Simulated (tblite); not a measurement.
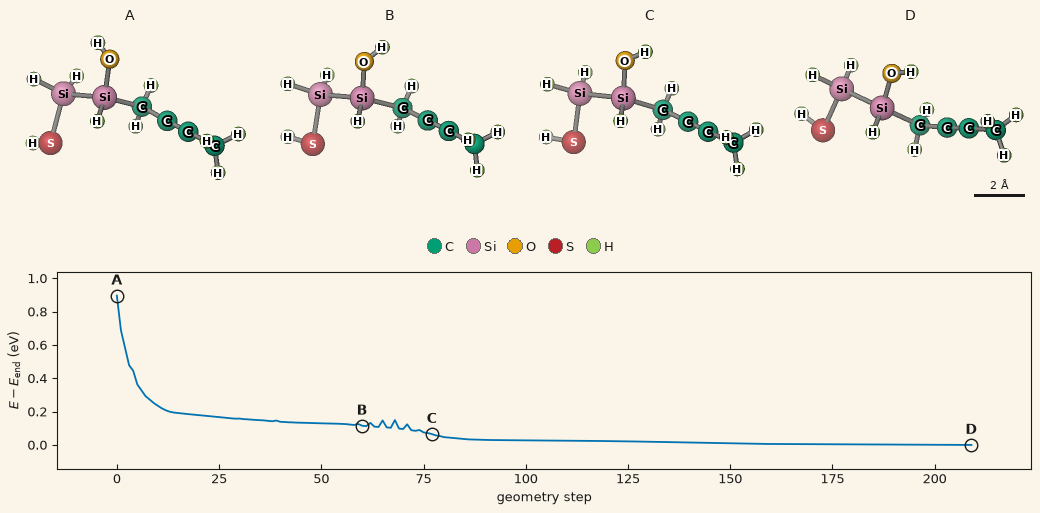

Frames of a relaxation of C4H10OSSi2, marked on the history of the run. Style: ball-and-stick. Shown at a tilt.

All numbers below come from tblite, GFN2-xTB geometry optimisation, gas phase. 

> Describe the path.

An H atom moves most after the best rigid fit: 2.02 Å. Largest moves by element: H 2.02 Å, S 0.85 Å, C 0.77 Å, O 0.62 Å, Si 0.47 Å. Among the contacts that change: O–Si 1.737 → 1.631 Å, H–S 1.411 → 1.321 Å, C–Si 1.854 → 1.921 Å, H–O 1.003 → 0.954 Å. Among the angles between lasting bonds that change: Si–S–H 111.2° → 96.5°, Si–O–H 107.6° → 120.9°, Si–Si–H 105.9° → 117.6°. Among other motions, groups turn about O–Si by about 150°, C–Si by about 30°. After 209 geometry steps the energy has fallen by 0.896 eV. The run took 3.4 s on 1 thread of Arm Neoverse N1, with other jobs on the host. From step 0 to 60: an H atom moves most (1.07 Å), energy −0.781 eV. From step 60 to 77: an H atom moves most (0.42 Å), energy −0.050 eV. From step 77 to 209: an H atom moves most (1.00 Å), energy −0.066 eV.

| step | E − E(0), eV |
| --- | --- |
| 0 | 0.0000 |
| 1 | -0.2079 |
| 2 | -0.3134 |
| 3 | -0.4180 |
| 4 | -0.4508 |
| 5 | -0.5328 |
| 6 | -0.5675 |
| 7 | -0.6026 |
| 8 | -0.6228 |
| 9 | -0.6438 |
| 10 | -0.6606 |
| 20 | -0.7166 |
| 31 | -0.7411 |
| 41 | -0.7583 |
| 52 | -0.7670 |
| 62 | -0.7636 |
| 73 | -0.8113 |
| 83 | -0.8559 |
| 94 | -0.8673 |
| 104 | -0.8694 |
| 115 | -0.8716 |
| 125 | -0.8749 |
| 136 | -0.8800 |
| 146 | -0.8849 |
| 157 | -0.8895 |
| 167 | -0.8915 |
| 178 | -0.8929 |
| 188 | -0.8945 |
| 199 | -0.8955 |
| 209 | -0.8961 |
